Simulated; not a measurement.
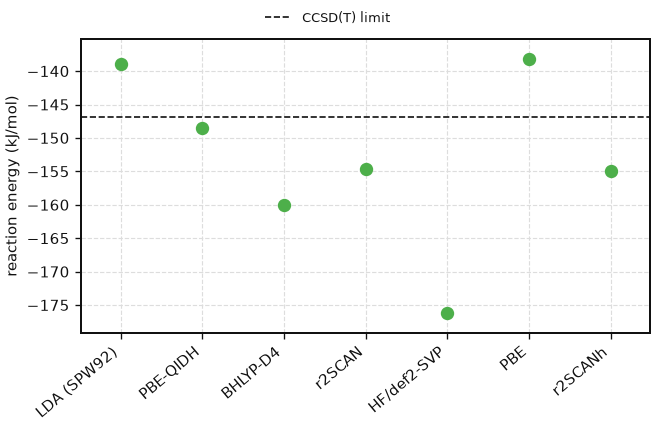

Electronic reaction energy of C₂H₁₀GeOSi (CO[SiH](C)[GeH3]) + HF (F) → C₂H₇FOSi (CO[SiH](C)F) + GeH₄ ([GeH4]) (SMILES in brackets) at several levels (functionals in def2-TZVPP unless a basis is named), isolated molecules at PBE0-D4 triple-zeta geometries, minima by their frequencies, no zero-point or thermal terms. The line is frozen-core CCSD(T) at the basis limit (MP2 extrapolated from triple and quadruple zeta, plus CCSD(T) less MP2 in a smaller set). PBE-QIDH holds a correlation term that converges slowly with the basis, so part of the distance to the limit is basis error. No dispersion term is added to PBE-QIDH, r2SCAN, PBE and r2SCANh. The distance of HF/def2-SVP to the limit includes basis error.

Q: What do zero-point energy and temperature add?

A: Zero-point change 0.1 kJ/mol; at 298.15 K and 1 bar the CCSD(T) limit plus thermal terms gives an enthalpy of reaction of −150.7 and a free energy of −146.8 kJ/mol (harmonic PBE0-D4 modes, ideal gas).

Q: Give the values.

A:
```
        level  kJ/mol  less CCSD(T) limit
  LDA (SPW92)  −138.9                 8.0
     PBE-QIDH  −148.5                −1.7
     BHLYP-D4  −160.1               −13.3
       r2SCAN  −154.7                −7.8
  HF/def2-SVP  −176.2               −29.3
          PBE  −138.2                 8.6
      r2SCANh  −154.9                −8.0
CCSD(T) limit  −146.8                 0.0
```

Caveats: no scalar relativity up to krypton; outer-core shells are correlated without core-valence functions, which makes the correlated values less sure; one conformer of each flexible molecule.
